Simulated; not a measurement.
# Is the response still linear at 0.25 V/Å? 2H-MoSSe bilayer, 3R (AB)

The dipole of a slab grows in proportion to a weak field along its normal. Does the weak-field slope carry to a strong field?

Set-up. Plane waves with PAW datasets (the program's set soft_2), PBE-D4; atoms held at their relaxed places, 18 Å of vacuum, dipole correction, cell area 8.97 Å², 18×18 k-points, smearing 0.02585 eV. Without field the slab has a gap of 0.87 eV.

```
  run  field (V/Å)  dipole (e·Å)
run 1        −0.03      −0.08169
run 2         0.00      −0.06565
run 3         0.03      −0.04960
run 4         0.25             ?
```

**Question.** What value belongs in the row marked “?”, and how far can the other rows tell?

A least-squares line through the 3 rows shown has slope 0.534833 and intercept −0.065647; no row lies more than 0.00001 e·Å off it. A perfect conductor with that slope would be 180.95 × 0.53483 / 8.97 = 10.79 Å thick. At 0.25 it gives 0.534833 × 0.25 + (−0.065647) = 0.06806 e·Å, beyond the rows fitted. Rounding and scatter of the rows alone allow about ±0.00004 e·Å there.

The run itself gives 0.06827 e·Å: a miss of +0.00021 e·Å. That is under 1 % of the induced dipole, so the response is still linear.

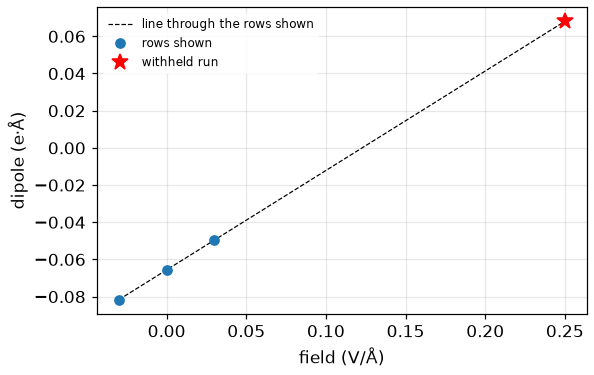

The fit and the withheld run.

**Limits.** Ions are held, so this is the electronic response. Of the series that stay linear within 1 %, this collection keeps about one in seven, and it keeps all that bend.

Wall times in the study that this comes from, which may hold more runs than are used here (MoSeS, 6 atoms, cutoff 420 eV), all on 4 threads of Intel Xeon Platinum 8259CL at 2.50GHz (Skylake/Cascade Lake), shared host:

| run | level | k-mesh | runs | wall time |
| --- | --- | --- | --- | --- |
| cell relaxation | PBE-D4 | 12×12×1 | 1 | 2.5 min |
| SCF, bands and DOS | PBE-D4 | 18×18×1 | 2 | 43 to 51 s each |
| SCF and bands | PBE-D4 | 18×18×1 | 4 | 26 to 29 s each |
| SCF and bands | PBE, spin-orbit | 12×12×1 | 2 | 67 to 93 s each |

[Logs are printed without paths, hosts, clocks, repeated set-up lines and the standing remarks that a program may print on its own settings, such as how far it seeks lower states.]
